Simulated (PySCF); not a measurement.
**C₄H₁₀OS₂Si: density, localisation and related maps**

```xyz
18

C     3.1851   -0.8750   -0.1503
O     1.8842   -0.6767   -0.6298
Si    0.8253    0.4558   -0.1962
S     0.6681    0.4373    1.9541
C    -0.7832   -0.1362   -1.0431
C    -1.9197    0.5828   -0.4456
C    -2.7453   -0.1531    0.5506
S    -2.2036    2.1522   -0.7897
H     3.5244   -1.8496   -0.4994
H     3.1991   -0.8506    0.9402
H     3.8492   -0.0973   -0.5305
H     1.1965    1.8103   -0.5830
H    -0.2734    1.3611    2.0527
H    -0.6814    0.1167   -2.0963
H    -0.8907   -1.2158   -0.9440
H    -3.2352   -1.0023    0.0721
H    -3.5020    0.4957    0.9845
H    -2.1063   -0.5487    1.3420
```

Geometry: GFN2-xTB.

Method: PBE0/pcSseg-1, SCF density, gas phase, non-relativistic (PySCF).

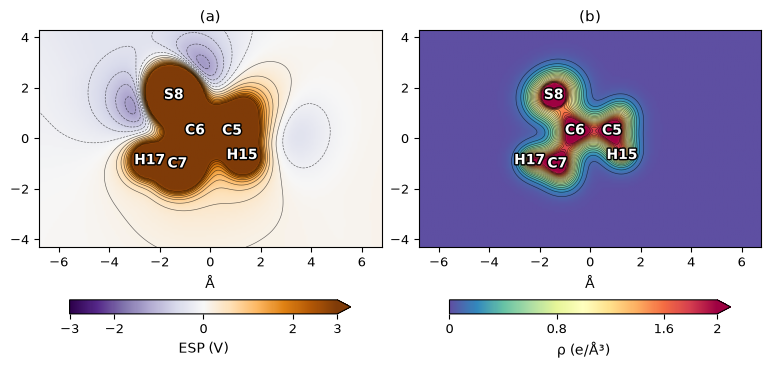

Figure 1. (a) molecular electrostatic potential; (b) total electron density on the plane of atoms C6, C7 and H17.

Question: What do the fields say about this system?

Answer: The section cuts through C, S and H sites. C–C (1.47 Å): ρ is about 1.8 e/Å³ halfway. C–S (1.63 Å): ρ at the midpoint is about 1.6 e/Å³. C–H (1.09 Å): ρ is about 2 e/Å³ halfway. In this plane, outside the dense part of the molecule, the potential is most negative (−1.4 V) near S8.

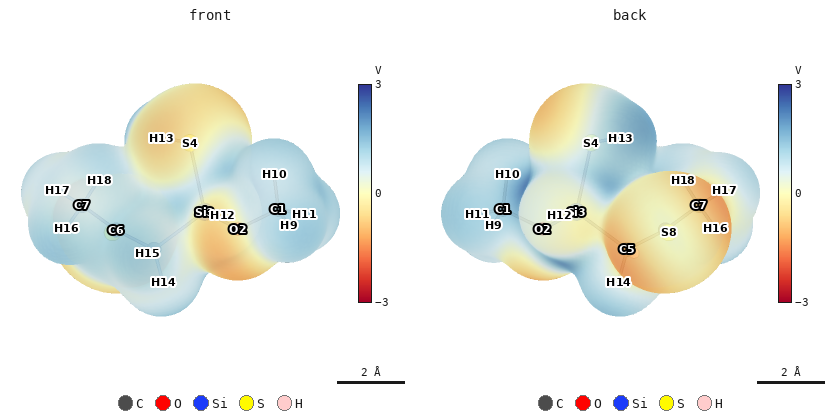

Figure 2. The electrostatic potential painted on the density surface at 0.004 e/bohr³, seen from the front and from behind; red is negative and blue positive.

Question: Which sites attract a positive test charge, and which a negative one?

Answer: A positive charge is drawn to the negative regions and a negative charge to the positive ones. The most negative region (about −1.3 V) lies over S8, the most positive (about +2.0 V) over Si3.

The PBE0/pcSseg-1 NMR shielding run behind this (18 atoms in its input) took 53 s of wall time on one thread of Intel Xeon Platinum 8488C, with a peak memory of 0.93 GiB. The host was shared, so the time is rough.
